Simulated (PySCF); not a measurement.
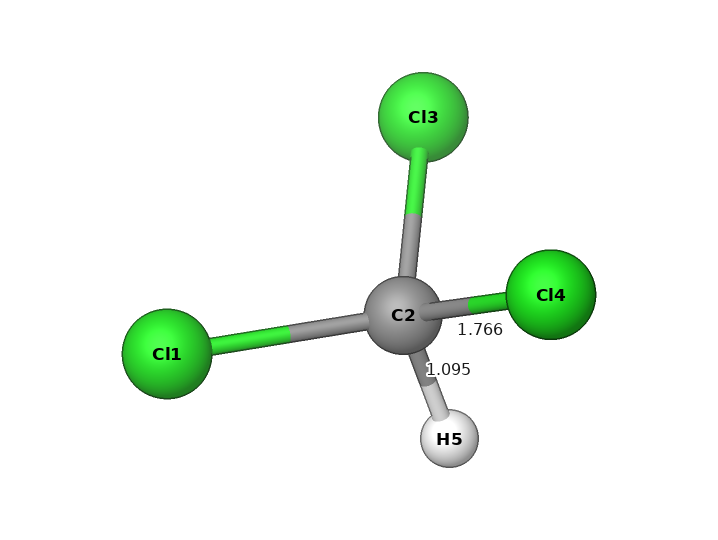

The numbers beside the sticks are distances in Å. Sticks don't show bond order. Computed geometry: PBE0-D3(BJ)/def2-SVP optimisation. No frequency run is at hand to confirm it as a minimum.

Which of the marked bonds are single, double, triple or aromatic?

Answer. C2–Cl4 single; C2–H5 single.

Give the structure as SMILES.

Answer. ClC(Cl)Cl

Timing: the PBE0-D3(BJ)/def2-SVP geometry optimisation behind this (5 atoms in its input) took 7 s of wall time on one thread (processor not recorded).
